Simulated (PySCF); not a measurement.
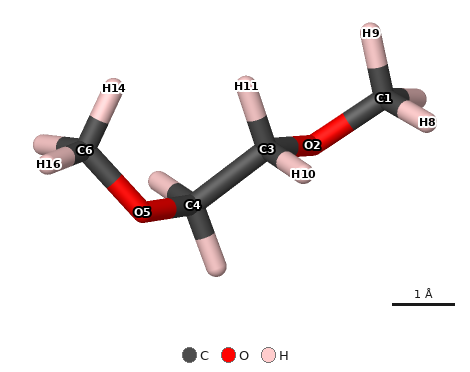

*The structure (stick view, seen at a tilt; atoms are numbered from 1 in the order of the input).*

Bond lengths as drawn: C–C 1.52 Å, C–H 1.10 to 1.11 Å and C–O 1.39 to 1.40 Å.

C4H10O2: NMR shielding calculation

System: C4H10O2, SMILES COCCOC.
Method: GIAO PBE0/pcSseg-1 NMR shielding, non-relativistic, gas phase (PySCF 2.14.0).

The geometry comes from this level: PBE0-D3(BJ)/def2-SVP. Figures and captions count atoms from 1; the log counts them from 0 in places.

## Input
```
{"job": {"xc": "PBE0", "basis": "pcSseg-1", "kind": "nmr", "pop": false}, "charge": 0, "multiplicity": 1}
C      2.706431     0.327797    -0.011325
O      1.664229    -0.592431     0.052598
C      0.479484    -0.061089     0.561483
C     -0.546547    -1.179834     0.624939
O     -1.776661    -0.751009     1.130524
C     -2.622743    -0.162028     0.190977
H      3.588231    -0.183949    -0.422494
H      2.967417     0.729331     0.988514
H      2.462663     1.188179    -0.667408
H      0.624159     0.358319     1.578836
H      0.112501     0.769994    -0.077539
H     -0.167006    -1.966297     1.296404
H     -0.652293    -1.631008    -0.381800
H     -2.209975     0.768699    -0.243344
H     -2.852326    -0.851897    -0.645232
H     -3.563484     0.089500     0.700253
```

The first line tells a small driver script what to run in PySCF; the rest is the geometry in Å.

Run on 1 CPU thread, shared host.

Run as:
```bash
OMP_NUM_THREADS=1 python <driver script> task.json out
```

## What the program printed
```
coarse grid: 12720 points
cycle   1  E = -308.3208097252  dE =  6.165e-01  |g| = 6.766e-01  |ddm| = 3.238e+00
cycle   2  E = -308.2401574936  dE =  8.065e-02  |g| = 9.620e-01  |ddm| = 1.328e+00
cycle   3  E = -308.4039695727  dE = -1.638e-01  |g| = 6.354e-02  |ddm| = 8.308e-01
cycle   4  E = -308.4046076912  dE = -6.381e-04  |g| = 2.169e-02  |ddm| = 4.488e-02
cycle   5  E = -308.4047180379  dE = -1.103e-04  |g| = 5.635e-03  |ddm| = 2.056e-02
cycle   6  E = -308.4047249059  dE = -6.868e-06  |g| = 8.741e-04  |ddm| = 4.733e-03
final grid: 120968 points
cycle   7  E = -308.4620486564  dE = -2.632e-05  |g| = 1.373e-02  |ddm| = 2.122e-02
cycle   8  E = -308.4620190022  dE =  2.965e-05  |g| = 1.910e-02  |ddm| = 1.766e-02
cycle   9  E = -308.4620831979  dE = -6.420e-05  |g| = 1.313e-03  |ddm| = 1.071e-02
cycle  10  E = -308.4620835871  dE = -3.892e-07  |g| = 8.570e-05  |ddm| = 1.208e-03
cycle  11  E = -308.4620835887  dE = -1.602e-09  |g| = 2.640e-05  |ddm| = 1.055e-04
cycle  12  E = -308.4620835888  dE = -1.403e-10  |g| = 8.362e-06  |ddm| = 3.081e-05
```

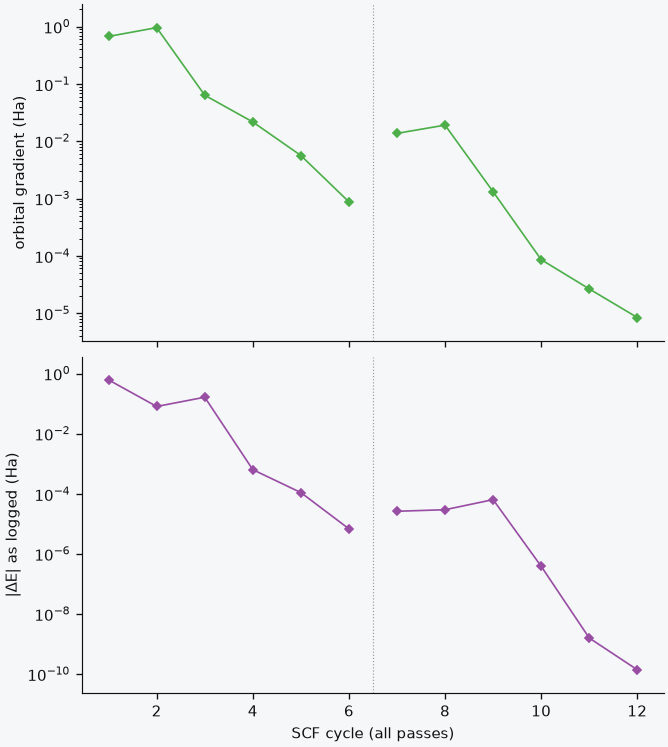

*Convergence of the self-consistent field: orbital gradient and size of the energy change against the SCF cycle. The dotted line marks the change from a coarse to the final integration grid.*

The first 6 cycles use a coarse grid, the final grid takes over at cycle 7, and the field converges after 12 cycles in all.

```
converged SCF energy = -308.4620835888

GIAO shielding tensors (ppm)
atom      isotropic    diamagn.    paramagn.     s11        s22        s33       span
  0 C      124.728     242.879    -118.151     94.269     97.384    182.531     88.262
  1 O      323.589     396.398     -72.809    305.442    308.725    356.600     51.158
  2 C      114.964     249.210    -134.246     81.038     95.829    168.024     86.986
  3 C      112.678     247.013    -134.335     81.683     92.871    163.480     81.796
  4 O      328.363     392.885     -64.522    299.685    320.277    365.127     65.442
  5 C      125.718     244.920    -119.202     89.675    105.630    181.849     92.174
  6 H       27.566      27.366       0.199     23.699     25.084     33.914     10.215
  7 H       28.130      28.087       0.043     24.541     25.748     34.100      9.559
  8 H       28.142      29.126      -0.984     24.584     25.814     34.028      9.444
  9 H       28.313      31.800      -3.487     25.231     28.138     31.569      6.338
 10 H       27.849      33.263      -5.414     24.156     27.613     31.778      7.622
 11 H       27.461      29.650      -2.189     23.143     27.885     31.354      8.212
 12 H       28.309      31.669      -3.359     24.736     29.058     31.134      6.397
 13 H       27.996      30.775      -2.778     23.592     26.714     33.683     10.090
 14 H       28.317      28.692      -0.376     24.807     26.011     34.131      9.324
 15 H       27.705      27.480       0.225     23.951     25.284     33.879      9.928
```

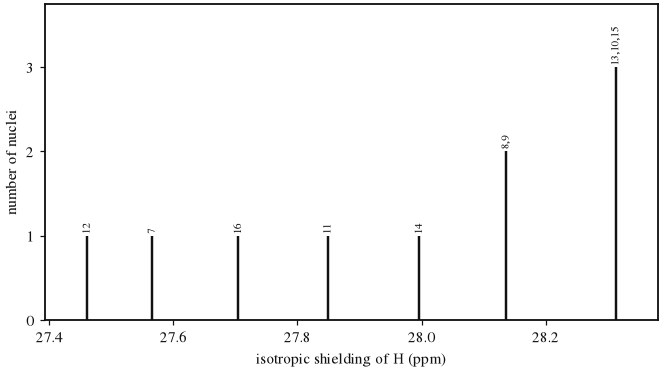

*Isotropic shieldings of the hydrogen nuclei in this fixed geometry, labelled by atom number; shielding grows to the right, so chemical shift grows to the left.*

The least shielded is H12 (27.5 ppm), the most shielded H15 (28.3 ppm).

## Results in brief

| quantity | value |
| --- | --- |
| outcome | converged |
| total energy | −308.462084 hartree |
| HOMO | −7.34 eV |
| LUMO | 1.50 eV |
| dipole moment | 1.68 D |
| isotropic shielding, C | 112.7 to 125.7 ppm |
| isotropic shielding, O | 323.6 to 328.4 ppm |
| isotropic shielding, H | 27.5 to 28.3 ppm |
| wall time | 12 s |
| peak memory | 0.86 GiB |

Hardware used: one thread of Arm Neoverse V2. The machine was shared with other jobs.
